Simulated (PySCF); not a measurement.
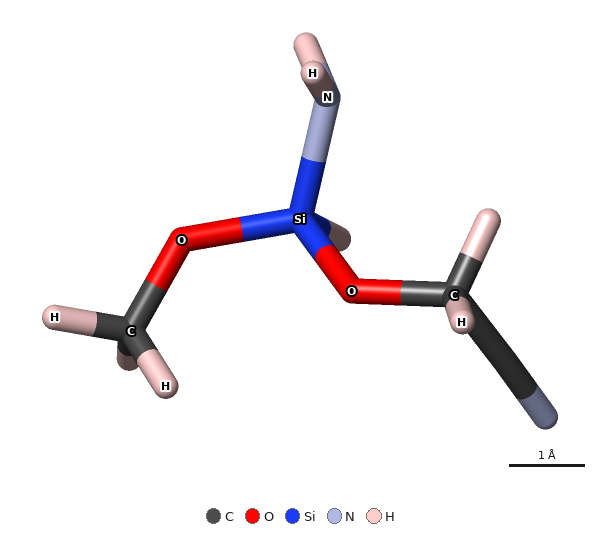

Figure 1. The structure (stick view, seen at a tilt).

NMR shielding calculation of C$_{3}$H$_{8}$N$_{2}$O$_{2}$Si

The run: NMR shielding calculation of C$_{3}$H$_{8}$N$_{2}$O$_{2}$Si. Method and program: GIAO PBE0/IGLO-II NMR shielding, non-relativistic, gas phase (PySCF 2.14.0).

The geometry comes from this level: GFN2-xTB. Figures and captions count atoms from 1; the log counts them from 0 in places.

**What the program printed**
```
coarse grid: 14144 points
cycle   1  E = -667.9999023301  dE =  1.159e+00  |g| = 1.024e+00  |ddm| = 3.095e+00
cycle   2  E = -667.6584806472  dE =  3.414e-01  |g| = 1.686e+00  |ddm| = 1.674e+00
cycle   3  E = -668.1760070359  dE = -5.175e-01  |g| = 2.588e-01  |ddm| = 1.151e+00
cycle   4  E = -668.1864616731  dE = -1.045e-02  |g| = 1.268e-01  |ddm| = 1.896e-01
cycle   5  E = -668.1896181477  dE = -3.156e-03  |g| = 2.632e-02  |ddm| = 8.083e-02
cycle   6  E = -668.1897403268  dE = -1.222e-04  |g| = 8.014e-03  |ddm| = 1.864e-02
cycle   7  E = -668.1897522494  dE = -1.192e-05  |g| = 1.438e-03  |ddm| = 5.164e-03
cycle   8  E = -668.1897526717  dE = -4.224e-07  |g| = 3.373e-04  |ddm| = 1.173e-03
final grid: 132928 points
cycle   9  E = -668.1972266882  dE = -6.734e-05  |g| = 1.276e-02  |ddm| = 1.887e-02
cycle  10  E = -668.1971971922  dE =  2.950e-05  |g| = 1.815e-02  |ddm| = 1.486e-02
cycle  11  E = -668.1972540717  dE = -5.688e-05  |g| = 1.565e-03  |ddm| = 9.808e-03
cycle  12  E = -668.1972545577  dE = -4.860e-07  |g| = 3.310e-04  |ddm| = 1.176e-03
cycle  13  E = -668.1972545662  dE = -8.519e-09  |g| = 2.749e-04  |ddm| = 3.045e-04
cycle  14  E = -668.1972545813  dE = -1.508e-08  |g| = 4.914e-05  |ddm| = 1.607e-04
cycle  15  E = -668.1972545818  dE = -5.052e-10  |g| = 9.932e-06  |ddm| = 3.411e-05
```

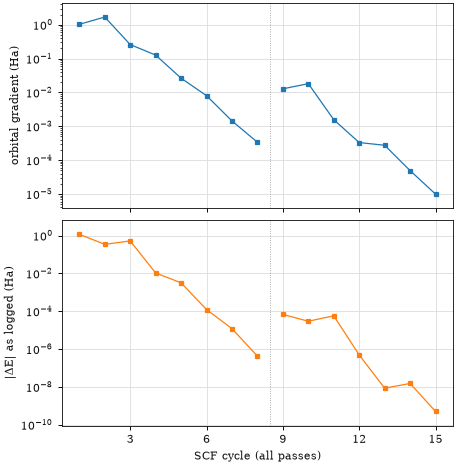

Figure 2. Convergence of the self-consistent field: orbital gradient and size of the energy change against the SCF cycle. The dotted line marks the change from a coarse to the final integration grid. The first 8 cycles use a coarse grid, the final grid takes over at cycle 9, and the field converges after 15 cycles in all.

```
converged SCF energy = -668.1972545818

GIAO shielding tensors (ppm)
atom      isotropic    diamagn.    paramagn.     s11        s22        s33       span
  0 C      137.184     241.327    -104.144    110.968    112.796    187.788     76.820
  1 O      295.984     397.851    -101.867    240.696    314.670    332.585     91.889
  2 Si     398.399     885.682    -487.282    365.900    409.035    420.264     54.364
  3 N      240.807     319.043     -78.237    217.189    230.906    274.326     57.137
  4 O      299.972     399.539     -99.567    265.305    305.273    329.337     64.033
  5 C      139.438     239.159     -99.720    115.850    122.645    179.820     63.970
  6 C       68.757     261.213    -192.456    -45.925    -42.196    294.392    340.316
  7 N      -33.588     338.350    -371.939   -194.193   -184.671    278.099    472.292
  8 H       28.205      30.680      -2.475     23.260     27.401     33.952     10.692
  9 H       28.308      29.772      -1.464     24.333     25.876     34.714     10.381
 10 H       28.351      29.061      -0.711     24.077     26.158     34.817     10.740
 11 H       26.950      32.950      -6.001     24.165     24.842     31.842      7.677
 12 H       31.808      32.037      -0.229     25.960     27.646     41.817     15.858
 13 H       31.688      30.902       0.785     25.673     27.240     42.149     16.476
 14 H       27.463      27.910      -0.448     22.584     28.271     31.534      8.951
 15 H       27.685      26.976       0.709     22.648     27.114     33.292     10.644
```

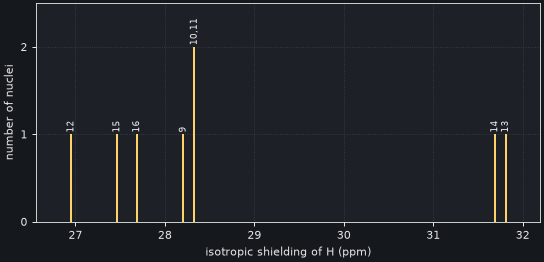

Figure 3. Isotropic shieldings of the hydrogen nuclei in this fixed geometry, labelled by atom number; shielding grows to the right, so chemical shift grows to the left. The least shielded is H12 (26.9 ppm), the most shielded H13 (31.8 ppm).

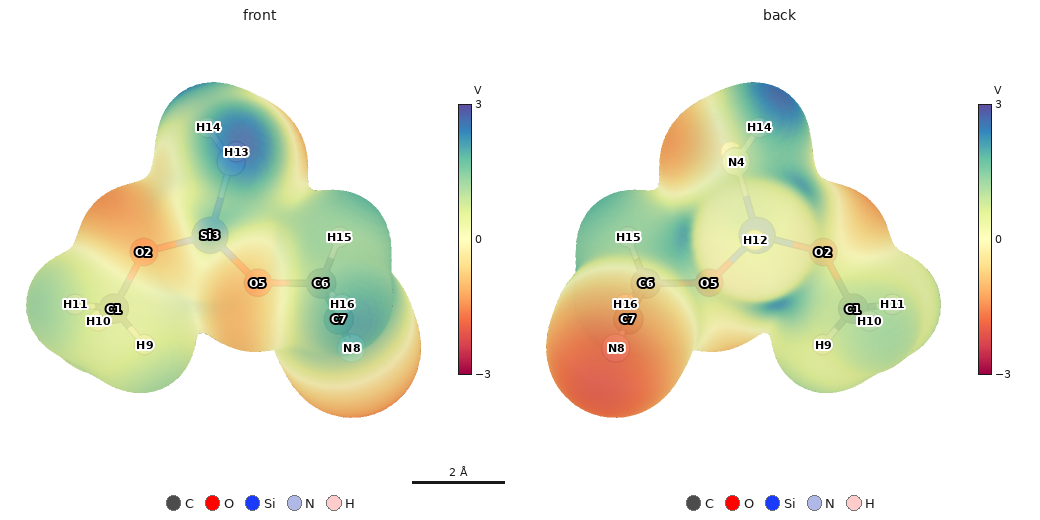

Figure 4. The electrostatic potential painted on the density surface at 0.004 e/bohr³, seen face on and from behind; the colour scale runs from red (negative) to blue (positive). A positive charge is drawn to the negative regions and a negative charge to the positive ones.

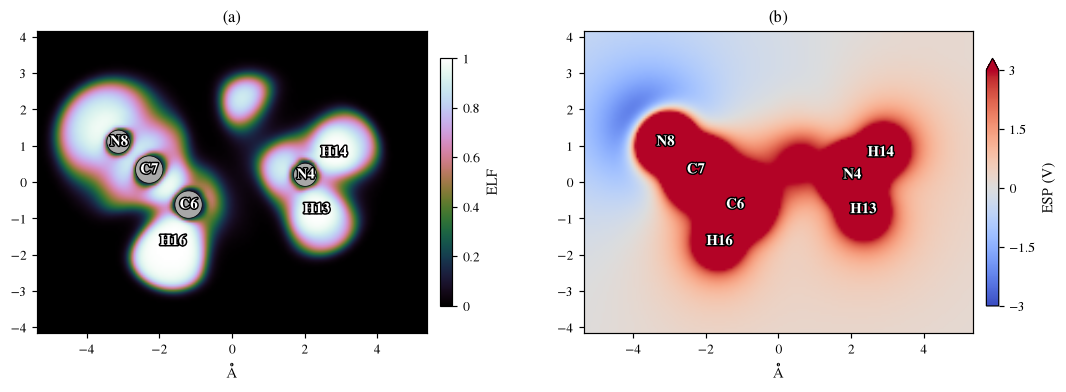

Figure 5. (a) electron localisation function; (b) electrostatic potential on the plane of atoms C7, C6 and H16. Grey discs, where drawn, cover atomic cores. The plane passes through N, C and H nuclei. C–N (1.14 Å): the ELF peaks at about 0.85 between the atoms (a multiple bond by its length, whose ELF region spreads away from the axis). C–H (1.10 Å): the ELF climbs to about 1 towards the hydrogen (a covalent bond by its length).

The run was set up as follows.

**Input**
```
{"job": {"kind": "nmr", "xc": "PBE0", "basis": "IGLO-II", "pop": false}, "charge": 0, "multiplicity": 1}
C     -1.729776    -1.989651     0.441785
O     -1.733455    -0.660219     0.000590
Si    -0.497525     0.226751    -0.547848
N     -0.966317     1.869085    -0.762740
O      0.630779     0.159103     0.635053
C      1.851482     0.836402     0.643510
C      2.880187     0.092432    -0.056616
N      3.674064    -0.517216    -0.607799
H     -0.926984    -2.159716     1.160630
H     -1.596017    -2.668705    -0.403158
H     -2.692393    -2.184726     0.915814
H      0.037674    -0.233575    -1.823554
H     -1.266734     2.378785     0.054670
H     -1.592926     2.074488    -1.522471
H      1.756896     1.823378     0.171511
H      2.163445     0.962329     1.689212
```

The first line tells a small driver script what to run in PySCF; the rest is the geometry in Å.

Command:
```bash
OMP_NUM_THREADS=1 python <driver script> task.json out
```

**Results in brief**

- outcome: converged
- total energy: −668.197255 hartree
- HOMO: −8.02 eV
- LUMO: 0.25 eV
- dipole moment: 3.77 D
- isotropic shielding, C: 68.8 to 139.4 ppm
- isotropic shielding, O: 296.0 to 300.0 ppm
- isotropic shielding, Si: 398.4 ppm
- isotropic shielding, N: −33.6 to 240.8 ppm
- isotropic shielding, H: 26.9 to 31.8 ppm
- hardware: 1 CPU thread, shared host
- wall time: 2 min
- peak memory: 0.94 GiB

Settings noted for this run: PBE0/IGLO-II.

Hardware used: one thread of Intel Xeon at 2.5 GHz. The machine was shared with other jobs.
